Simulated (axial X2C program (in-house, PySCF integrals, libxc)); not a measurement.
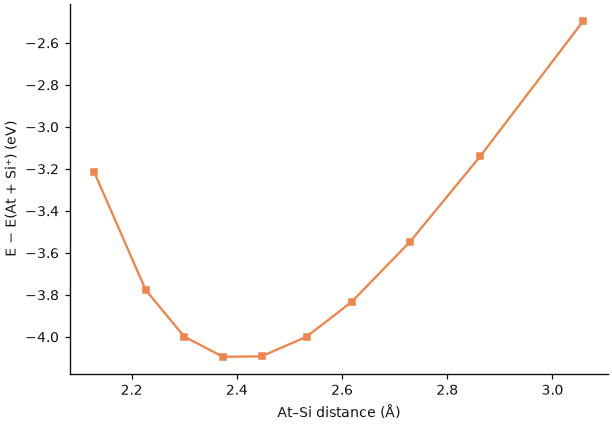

**Figure 1.** Energy at 10 bond lengths, for one set of occupations held fixed; the line joins the points. A polynomial of degree 6 through 9 points gives rₑ = 2.408 Å, ωₑ = 417.1 cm⁻¹, ωₑxₑ = 0.96 cm⁻¹ and Bₑ = 0.1178 cm⁻¹. The minimum lies 4.10 eV below At + Si⁺, each computed as one determinant at the same level.

AtSi⁺: relativistic diatomic calculation

- system: AtSi⁺, single determinant with M_S = 0 and |Λ| = 0.
- method: PBE0, spin-free X2C-1e, At dyall-cv3z, Si dyall-v3z (cores contracted) (axial X2C program (in-house, PySCF integrals, libxc))

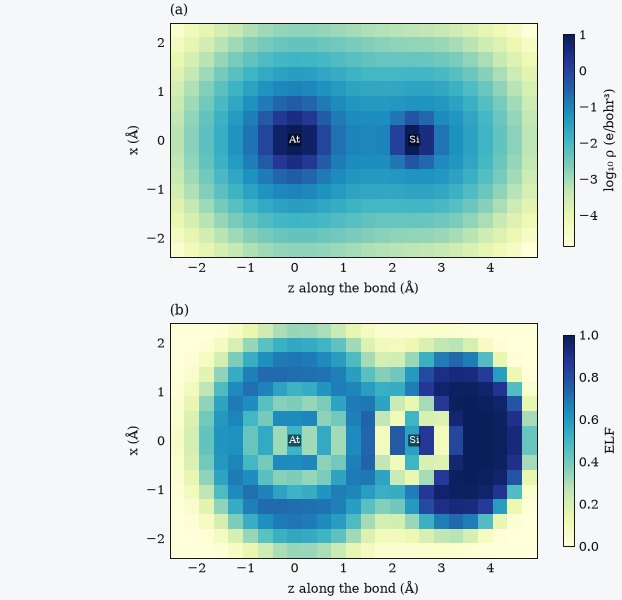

**Figure 2.** (a) electron density on a logarithmic scale; (b) electron localisation function, in a plane that holds the axis, at 2.45 Å, on points 0.3 Å apart (one half computed, the other mirrored); the structure near the nuclei is finer than these points.

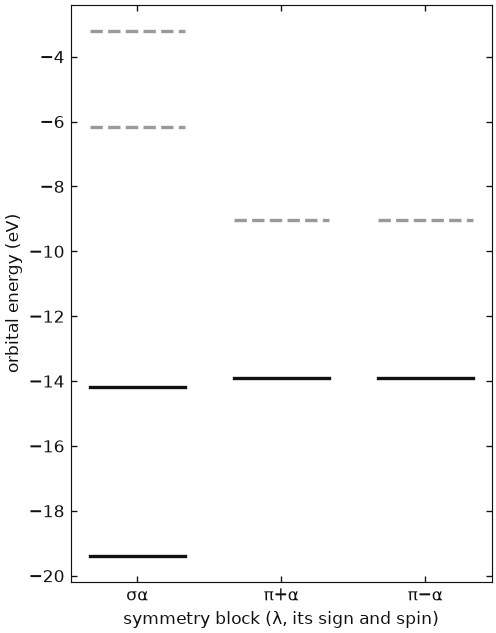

**Figure 3.** Orbital energies near the frontier at 2.45 Å, filled (solid) and empty (dashed); a label such as π−α means λ = −1 and α spin, and the β levels equal the α ones. The highest filled orbital (π+α; 80 % At p, 15 % Si p) lies at −13.89 eV, the lowest empty one (π+α; 79 % Si p, 15 % At p) at −9.04 eV.

These pictures come from the run below.

## The input
```
{"zs": [85, 14], "q": 1, "bas": ["dyall-cv3z", "dyall-v3z"], "levels": ["PBE0", "HF", "LDA"], "cc": true, "r0": 2.63, "thr": -1.0, "nmax": 90, "npts": 10, "nst": 2, "ntry": 6}
```

The line is the task of a batch: nuclear charges, charge, bases, the levels to run, a first guess of the distance and further settings. This report covers PBE0 without spin-orbit coupling. The log is that of the reference distance 2.447 Å, started from orbitals converged before.

Launched within a batch (the task file carries these settings):
```bash
python <driver script> task.json out
```

## Output
```
spin-free X2C-1e  PBE0
basis functions 194  fitting functions 1118  grid points 5080
iter        total energy     max residual
   1     -23163.378717217     2.81e-05
   2     -23163.378717229     9.14e-06
   3     -23163.378717229     7.38e-06
converged
one-electron -32112.73416743  Coulomb 9133.54238118  exact exchange -108.71436184  xc functional -332.81661532  nuclear repulsion 257.34404618
```

## The points of the curve

| R (Å) | E (hartree) | dipole (D; origin at the first atom, positive when the second is positive) | highest filled (eV) | lowest empty (eV) |
| --- | --- | --- | --- | --- |
| 2.129 | −23163.346443 | 4.32 | −13.97 | −8.55 |
| 2.227 | −23163.367084 | 5.02 | −14.08 | −8.71 |
| 2.300 | −23163.375267 | 5.56 | −14.13 | −8.82 |
| 2.374 | −23163.378785 | 6.11 | −14.11 | −8.94 |
| 2.447 | −23163.378717 | 6.65 | −13.89 | −9.04 |
| 2.533 | −23163.375277 | 7.29 | −13.65 | −9.17 |
| 2.618 | −23163.369182 | 7.91 | −13.43 | −9.29 |
| 2.728 | −23163.358749 | 8.70 | −13.17 | −9.43 |
| 2.863 | −23163.343665 | 9.64 | −12.89 | −9.58 |
| 3.059 | −23163.320008 | 10.92 | −12.54 | −9.78 |

## Key numbers

- outcome: converged
- bond length rₑ: 2.408 Å
- ωₑ: 417.1 cm⁻¹
- energy at the minimum: −23163.37914 hartree
- depth below the fragments: 4.10 eV
- hardware: 1 thread of AMD EPYC (Zen 3), 24 GiB of memory available, shared host
- wall time: 5.5 s
- peak memory: 0.68 GiB
